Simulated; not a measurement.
The calculation's input:

```
crystal:
  periodic: [false, false, false]
  atoms:
    - { symbol: B, position_ang: [-0.012131, 0.408293, 0.022975] }
    - { symbol: F, position_ang: [0.013406, 1.027309, 1.191834] }
    - { symbol: H, position_ang: [1.03604, 0.238096, -0.553694] }
    - { symbol: H, position_ang: [-1.083051, 0.17199, -0.480154] }
    - { symbol: Si, position_ang: [0.10538, -2.573971, 1.046334] }
    - { symbol: H, position_ang: [-0.693095, -3.015548, -0.131044] }
    - { symbol: H, position_ang: [1.528102, -2.961967, 0.858642] }
    - { symbol: H, position_ang: [-0.446164, -3.169597, 2.299657] }
    - { symbol: H, position_ang: [0.035813, -1.109005, 1.20285] }
basis:
  gaussian: { orbitals: def2-SVP }
hamiltonian:
  xc: b3lyp
  dispersion: d4
relax:
  f_tol: 0.03
  max_steps: 50
output:
  orbitals: {}
```

Run with:

```sh
dft run input.yaml --threads 1 --pin off --max-ram 2048MiB --backend cpu --events-out ev --progress --plain --runs-dir out
```

The fields are those of the run's last geometry, not of the input's.

The calculation used RKS B3LYP-D4/def2-SVP.

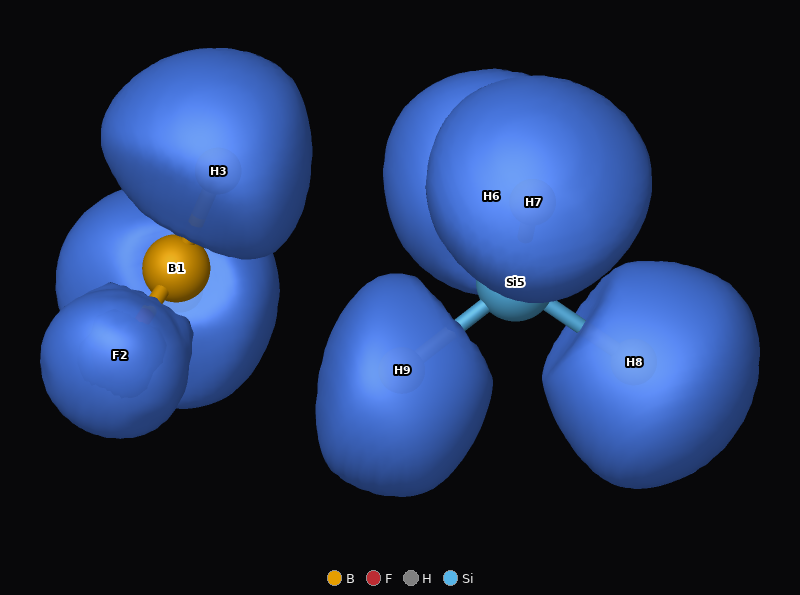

BFH2···SiH4. Isosurface of the electron localisation function at 0.75 (blue), seen from one side. Only the valence region is drawn (cores and ρ < 0.01 e/Å³ removed).

**What do the ELF domains correspond to?**

The surface consists of six regions around hydrogen nuclei and one region on F in which the atom's valence shell and bonds are merged.

Values along some short contacts:
B1···H9 (2.56 Å): the ELF climbs to about 1 towards the hydrogen, whose own shell it is. B–F (1.32 Å): the ELF peaks at about 0.85 between the atoms (a polar covalent bond).

The B3LYP-D4/def2-SVP relaxation behind this (9 atoms in its input) needed 1.8 min on one thread of Arm Neoverse N1, with a peak memory of 0.14 GiB. The host was shared with other jobs. The program was a development build.
